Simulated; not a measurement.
**What a change does: single-point calculation on Si$_{2}$H$_{2}$Cl**

System: Si$_{2}$H$_{2}$Cl, multiplicity 2, SMILES [SiH]=[SiH]Cl.
Method of the first run: UKS PBE-D4/def2-TZVPP.

The geometry comes from this level: PBE0-D4/def2-TZVP. Text and figures count atoms from 1; the logs count them from 0 in places.

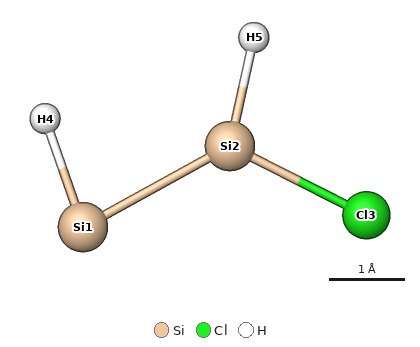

**Figure 1.** The input geometry (ball-and-stick view, seen at a tilt; atoms are numbered from 1 in the order of the input). Bond lengths as drawn: Cl–Si 2.05 Å, H–Si 1.49 to 1.54 Å and Si–Si 2.26 Å.

## The input, the first run
```yaml
crystal:
  periodic: [false, false, false]
  atoms:
    - {symbol: Si, position_ang: [-1.009308, 0.544580, -1.448622]}
    - {symbol: Si, position_ang: [0.408866, -0.035525, 0.214277]}
    - {symbol: Cl, position_ang: [2.425848, 0.323344, 0.195352]}
    - {symbol: H, position_ang: [-2.002140, -0.109504, -0.476837]}
    - {symbol: H, position_ang: [0.176734, -0.722895, 1.515821]}
basis:
  gaussian: {orbitals: def2-TZVPP}
magnetization: {spin_polarized: true, initial_magnetization: 1}
hamiltonian: {xc: pbe, dispersion: d4}
```

Launched with:
```bash
dft run in.yaml --threads 2 --pin off --events-out ev --progress --plain --max-ram 4352MiB
```

Hardware: 2 threads of Arm Neoverse V2, 23 GiB of memory available, shared host.

## Output (the first run)
```
Functional definition: PBE
  parameter kappa = 0.804
  parameter beta = 0.06672455060314922
  exchange = pbe_x(kappa = kappa, mu = beta*pi^2/3)
  correlation = pbe_c(beta = beta)
988 factors; their error is unknown
mean field evaluation 1: about -28295.6190 eV, gradient 1.4e1 eV
mean field evaluation 2: about -28295.7295 eV, gradient 1.3e1 eV
mean field evaluation 4: about -28297.0218 eV, gradient 1.4e0 eV
mean field evaluation 8: about -28296.9918 eV, gradient 1.1e-1 eV
mean field evaluation 16: about -28296.9918 eV, gradient 4.3e-5 eV
mean field -28296.99181582 eV, -1039.8952688416 hartree, gradient 4.3e-5 eV, S^2 0.755373; 3 other end points of the search recorded, 0 dependent functions left out
reference -28296.99185403 eV, -1039.8952702458 hartree; 24, 23 occupied and 130, 131 virtual orbitals, 988 factors
Total energy: -28297.13817353 eV, -1039.9006473879 hartree
```

For the second run the input was changed thus:
```diff
-    - {symbol: Si, position_ang: [-1.009308, 0.544580, -1.448622]}
-    - {symbol: Si, position_ang: [0.408866, -0.035525, 0.214277]}
-    - {symbol: Cl, position_ang: [2.425848, 0.323344, 0.195352]}
-    - {symbol: H, position_ang: [-2.002140, -0.109504, -0.476837]}
-    - {symbol: H, position_ang: [0.176734, -0.722895, 1.515821]}
+    - {symbol: Si, position_ang: [-1.012887, 0.542347, -1.445885]}
+    - {symbol: Si, position_ang: [0.409546, -0.035210, 0.213921]}
+    - {symbol: Cl, position_ang: [2.425921, 0.326679, 0.188776]}
+    - {symbol: H, position_ang: [-2.005176, -0.111409, -0.473434]}
+    - {symbol: H, position_ang: [0.182597, -0.722407, 1.516621]}
```

Predict how the results change.

The energy is the same within 0.01 kcal/mol.

## Output (the second run)
```
Functional definition: PBE
  parameter kappa = 0.804
  parameter beta = 0.06672455060314922
  exchange = pbe_x(kappa = kappa, mu = beta*pi^2/3)
  correlation = pbe_c(beta = beta)
988 factors; their error is unknown
mean field evaluation 1: about -28295.6199 eV, gradient 1.4e1 eV
mean field evaluation 2: about -28295.7311 eV, gradient 1.3e1 eV
mean field evaluation 4: about -28297.0214 eV, gradient 1.4e0 eV
mean field evaluation 8: about -28296.9917 eV, gradient 1.1e-1 eV
mean field evaluation 16: about -28296.9917 eV, gradient 4.3e-5 eV
mean field -28296.99171540 eV, -1039.8952651512 hartree, gradient 4.3e-5 eV, S^2 0.755373; 3 other end points of the search recorded, 0 dependent functions left out
reference -28296.99175362 eV, -1039.8952665555 hartree; 24, 23 occupied and 130, 131 virtual orbitals, 988 factors
Total energy: -28297.13807609 eV, -1039.9006438071 hartree
```

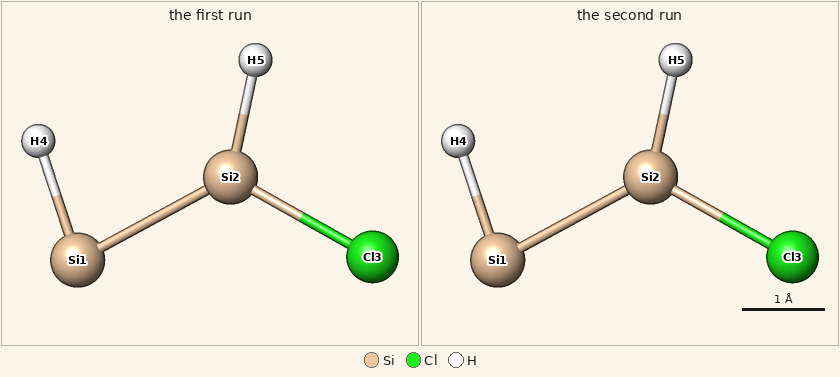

**Figure 2.** The two input geometries at one scale (ball-and-stick view, seen at a tilt). No atom moves by more than 0.005 Å after the best rigid fit.

## The two runs side by side

| quantity | the first run | the second run |
| --- | --- | --- |
| outcome | converged | converged |
| total energy (hartree) | −1039.900647 | −1039.900644 |
| ⟨S²⟩ | 0.755 | 0.755 |
| basis functions | 154 | 154 |
| wall time (shared host) | 3.4 s | 3.3 s |
